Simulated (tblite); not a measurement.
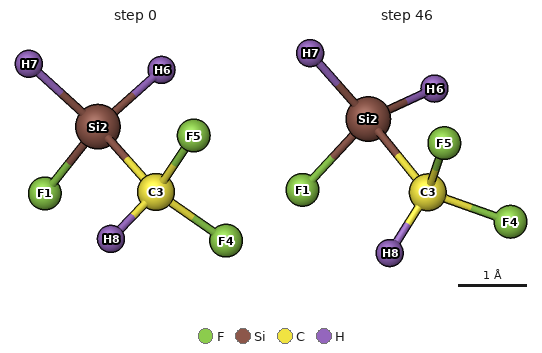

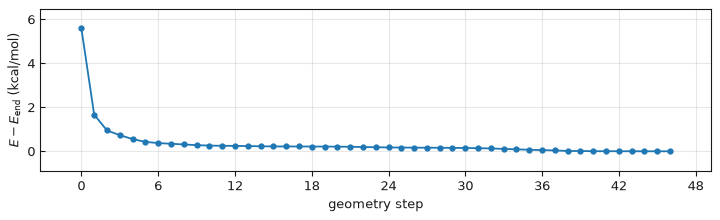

First and last geometry of a relaxation of CH3F3Si, with the history of the run. A ball-and-stick model, seen from a free direction.

Method: GFN2-xTB geometry optimisation, gas phase (tblite 0.8.0). 

Read the history and describe the run.

It converged. The largest move after the best rigid fit is that of F5, 0.37 Å. By element the largest moves are F 0.37 Å, H 0.35 Å, Si 0.13 Å, C 0.01 Å. Near-neighbour distances that change, for instance: Si2–C3 1.821 → 1.937 Å, Si2–H6 1.498 → 1.449 Å, Si2–H7 1.490 → 1.450 Å, C3–F4 1.352 → 1.363 Å. Among the angles between lasting bonds that change: H6–Si2–H7 106.9° → 119.6°, F1–Si2–C3 110.5° → 103.5°, C3–Si2–H7 112.1° → 108.9°. Among other motions, groups turn about Si2–C3 by about 30°. The energy falls by 5.59 kcal/mol in 46 geometry steps. The run took 0.27 s on 1 thread of Arm Neoverse N1, on a shared host.
